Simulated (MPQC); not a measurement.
**SnClF (SMILES [F][Sn][Cl]): levels of theory compared**

Aim: a comparison of 3 runs (HF/STO-3G, HF/3-21G, PBE0/STO-3G) of SnClF. 

The results are computed with MPQC 2.3.1.

2 further runs of the same task are left out: 1 that didn't finish, 1 set aside as unsound or not needed.

## (1) Starting point

SnClF has 3 atoms, charge 0, and is taken as a singlet. SMILES: `[F][Sn][Cl]`. Geometry: relaxed at PBE0-D4/def2-TZVP.

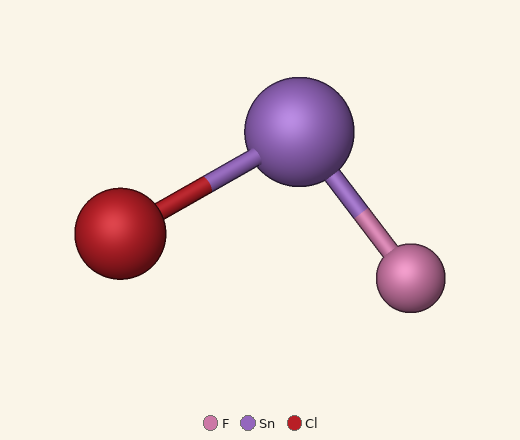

The structure, seen from a chosen angle (fluorine pink, tin purple, chlorine red).

## (2) Energy and forces at HF/STO-3G (run 1)

job.in

```
% emacs should use -*- KeyVal -*- mode
molecule<Molecule>: (
    symmetry = c1
    unit = bohr
    { atoms geometry } = {
        F  [ -2.62596342 0.42159790 -1.40671213 ]
        Sn [ 0.31048200 1.69716303 0.36037077 ]
        Cl [ 2.29469443 -2.24121518 1.02139697 ]
    }
)
basis<GaussianBasisSet>: (
    name = "STO-3G"
    molecule = $:molecule
    basisdir = "."
    puream = yes
)
mpqc: (
    checkpoint = no
    savestate = no
    restart = no
    do_energy = yes
    do_gradient = yes
    optimize = no
    mole<CLHF>: (
        molecule = $:molecule
        basis = $:basis
        total_charge = 0
        memory = 1000000000
        print_evals = yes
        maxiter = 120
        value_accuracy = 1e-08
    )
)
```

The basis set STO-3G is read from a file made from the Basis Set Exchange's data (not shown).

Command:

```console
$ mpqc -o job.out job.in
```

What it wrote:

```text
MPQC: Massively Parallel Quantum Chemistry
[...]
  CLSCF::init: total charge = 0
[...]
  nbasis = 41
[...]
  iter     1 energy = -6511.2764176865 delta = 5.09072e-01
[...]
  LUMO is    39   A =   0.135921
  total scf energy = -6515.9732282696
[...]
Value of the MolecularEnergy: -6515.9732282696
  Gradient of the MolecularEnergy:
      1   -0.0385286850
      2   -0.0077535286
      3   -0.0221881745
      4    0.0291991610
      5    0.0129773397
      6    0.0176039486
      7    0.0093295241
      8   -0.0052238111
      9    0.0045842259
  Function Parameters:
    value_accuracy    = 3.673024e-09 (1.000000e-08) (computed)
[...]
      symmetry = c1
[...]
```

It took 1.1 s on 1 thread of Intel Xeon 6975P-C (Granite Rapids), shared host.

## (3) Energy and gradient at HF/3-21G (run 2)

mol.in

```
% emacs should use -*- KeyVal -*- mode
molecule<Molecule>: (
    symmetry = c1
    unit = angstrom
    { atoms geometry } = {
        F  [ -1.389600     0.223100    -0.744400 ]
        Sn [ 0.164300     0.898100     0.190700 ]
        Cl [ 1.214300    -1.186000     0.540500 ]
    }
)
basis<GaussianBasisSet>: (
    name = "3-21G"
    molecule = $:molecule
    basisdir = "."
    puream = yes
)
mpqc: (
    checkpoint = no
    savestate = no
    restart = no
    do_energy = yes
    do_gradient = yes
    optimize = no
    mole<CLHF>: (
        molecule = $:molecule
        basis = $:basis
        total_charge = 0
        memory = 1000000000
        print_evals = yes
        maxiter = 120
        value_accuracy = 1e-08
    )
)
```

The basis set 3-21G is read from a file made from the Basis Set Exchange's data (not shown).

Command:

```console
$ mpqc mol.in > mol.out
```

What it wrote:

```text
MPQC: Massively Parallel Quantum Chemistry
[...]
  CLSCF::init: total charge = 0
[...]
  nbasis = 53
[...]
  iter     1 energy = -6543.9614853828 delta = 3.57203e-01
[...]
  LUMO is    39   A =  -0.013495
  total scf energy = -6552.5831464423
[...]
Value of the MolecularEnergy: -6552.5831464423
  Gradient of the MolecularEnergy:
      1   -0.0182347014
      2   -0.0069084174
      3   -0.0108607730
      4    0.0305487319
      5   -0.0190316811
      6    0.0147967101
      7   -0.0123140306
      8    0.0259400984
      9   -0.0039359371
  Function Parameters:
    value_accuracy    = 5.424068e-09 (1.000000e-08) (computed)
[...]
      symmetry = c1
[...]
```

Wall time 2 s (1 thread of Intel Xeon 6975P-C (Granite Rapids), shared host); peak memory 0.1 GiB.

## (4) Energy and gradient at PBE0/STO-3G (run 3)

job.in

```
molecule<Molecule>: (
   symmetry = c1
   unit = angstrom
   { atoms geometry } = {
      F  [ -1.389600 0.223100 -0.744400 ]
      Sn [ 0.164300 0.898100 0.190700 ]
      Cl [ 1.214300 -1.186000 0.540500 ]
   }
)
basis<GaussianBasisSet>: (
   name = "STO-3G"
   molecule = $:molecule
   basisdir = "."
   puream = yes
)
mpqc: (
   checkpoint = no
   savestate = no
   restart = no
   do_energy = yes
   do_gradient = yes
   optimize = no
   mole<CLKS>: (
      molecule = $:molecule
      basis = $:basis
      total_charge = 0
      memory = 1000000000
      print_evals = yes
      maxiter = 120
      value_accuracy = 1e-08
      functional<SumDenFunctional>: (
         a0 = 0.25
         coefs = [ 0.75 1 ]
         funcs: [ <PBEXFunctional>: () <PBECFunctional>: () ]
      )
      integrator<RadialAngularIntegrator>: ( grid = xfine )
   )
)
```

The basis set STO-3G is read from a file made from the Basis Set Exchange's data (not shown).

Command:

```console
$ mpqc job.in > job.out
```

What it wrote:

```text
MPQC: Massively Parallel Quantum Chemistry
[...]
  CLSCF::init: total charge = 0
[...]
  nbasis = 41
[...]
  WARNING: BeckeIntegrationWeight usually uses the atomic maximum
           probability radius, however this is not available for
[...]
  Integrated electron density error = 0.000231936551
  iter     1 energy = -6514.0668001448 delta = 5.09072e-01
[...]
  Integrated electron density error = -0.000015117659
  iter    14 energy = -6518.4738639549 delta = 3.76497e-07
  Integrated electron density error = -0.000015117659
  iter    15 energy = -6518.4738639532 delta = 5.82476e-08
  Integrated electron density error = -0.000015117658
  iter    16 energy = -6518.4738639532 delta = 1.72957e-08
[...]
  LUMO is    39   A =   0.015219
  total scf energy = -6518.4738639532
[...]
  Integrated electron density error = -0.000015117779
  Total Gradient:
[...]
Value of the MolecularEnergy: -6518.4738639532
  Gradient of the MolecularEnergy:
      1   -0.0274369814
      2   -0.0047361615
      3   -0.0154678686
      4    0.0210928940
      5    0.0063959833
      6    0.0122181127
      7    0.0063440873
      8   -0.0016598218
      9    0.0032497559
  Closed Shell Kohn-Sham (CLKS) Parameters:
    Function Parameters:
[...]
        symmetry = c1
[...]
```

Run time: 9.6 s. Hardware: 1 thread of Intel Xeon 6975P-C (Granite Rapids), shared host.

## (5) The series

```csv
run,level,integration grid,energy (Eh),HOMO energy (eV),LUMO energy (eV),HOMO–LUMO gap (eV),wall time
1,HF/STO-3G,–,-6515.973228,-6.48,3.70,10.17,1.1 s
2,HF/3-21G,–,-6552.583146,-10.29,-0.37,9.93,2 s
3,PBE0/STO-3G,xfine,-6518.473864,-4.23,0.41,4.64,9.6 s
```

## (6) Results

```
                       quantity           value
            run 3: total energy  -6518.47386 Eh
             run 3: HOMO energy        -4.23 eV
             run 3: LUMO energy         0.41 eV
           run 3: HOMO–LUMO gap         4.64 eV
run 3: largest force on an atom      1.638 eV/Å
```

**Reading.** The HOMO–LUMO gap runs from 4.64 eV (PBE0/STO-3G) to 10.17 eV (HF/STO-3G). Exact exchange widens orbital gaps. In runs 1, 3 the basis is minimal, so the values are rough. In runs 1, 2, 3 relativity is left out where basis or elements ask for it. All runs together took 13 s, the longest 9.6 s.
